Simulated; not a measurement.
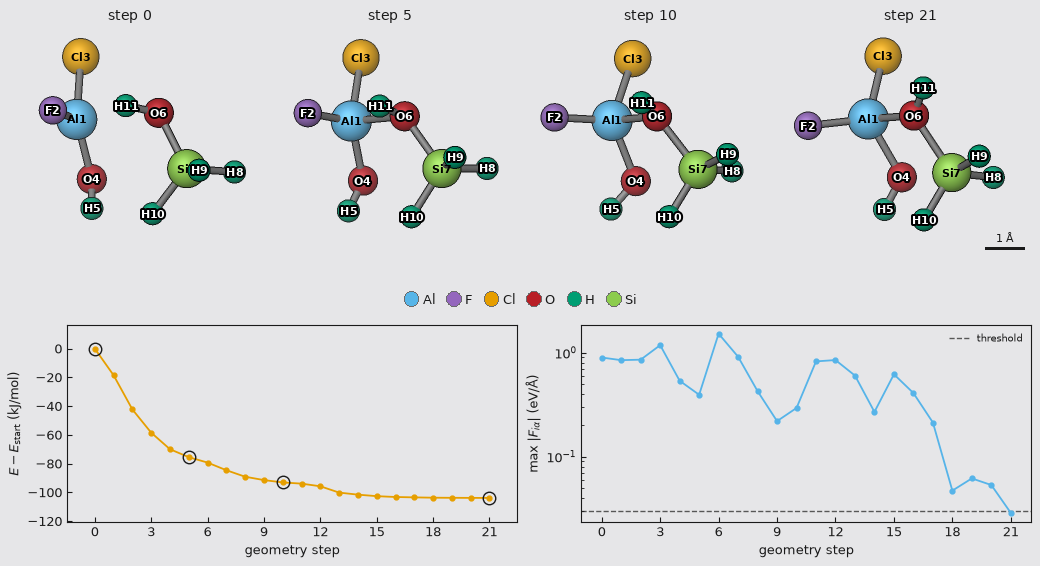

Frames of a relaxation of AlSiH₅O₂ClF, marked on the history of the run. Style: ball-and-stick. Shown from a free direction.

The run was meant to prepare an end point of a later path (reaction) calculation, from a guessed geometry; whether the relaxed structure still is that end point isn't judged here.

Level of theory: RKS PBE0-D4/6-31G*. (no spin polarisation; force threshold 0.03 eV/Å; at most 50 steps)

**Describe the path.**

The energy falls by 103.8 kJ/mol in 21 geometry steps. The largest force component goes from 0.9 to 0.029 eV/Å. The largest move after the best rigid fit is that of O4, 1.13 Å. Largest moves by element: O 1.13 Å, F 0.90 Å, H 0.84 Å, Cl 0.79 Å, Al 0.60 Å, Si 0.59 Å. Near-neighbour distances that change, for instance: O4–Si7 3.918 → 2.206 Å, Al1–O6 2.963 → 1.871 Å, Al1–Si7 3.988 → 2.988 Å, O6–Si7 1.673 → 1.777 Å. New bonds form, among them: Al1–O6 (2.96 → 1.87 Å). Among the angles between lasting bonds that change: O6–Si7–H9 111.3° → 93.4°, O6–Si7–H8 105.8° → 116.5°, H8–Si7–H10 109.5° → 118.3°. Among other motions, groups turn about O6–Si7 by about 70°, Al1–O4 by about 45°. Cost: 47 s on 4 threads of Arm Neoverse V2, on a shared host, peak memory 0.27 GiB. From step 0 to 5: Cl3 moves most (0.63 Å), energy −75.5 kJ/mol. From step 5 to 10: F2 moves most (0.57 Å), energy −17.6 kJ/mol. From step 10 to 21: H11 moves most (0.70 Å), energy −10.8 kJ/mol.

```tsv
step	E − E(0), kJ/mol	largest force component, eV/Å
0	0.00	0.8990
1	-18.51	0.8481
2	-42.29	0.8575
3	-58.44	1.1825
4	-69.95	0.5374
5	-75.48	0.3942
6	-79.25	1.5239
7	-84.56	0.9147
8	-89.09	0.4270
9	-91.41	0.2198
10	-93.05	0.2941
11	-93.88	0.8255
12	-95.73	0.8502
13	-100.11	0.6027
14	-101.54	0.2697
15	-102.59	0.6205
16	-103.18	0.4095
17	-103.43	0.2132
18	-103.66	0.0472
19	-103.74	0.0618
20	-103.79	0.0534
21	-103.83	0.0288
```
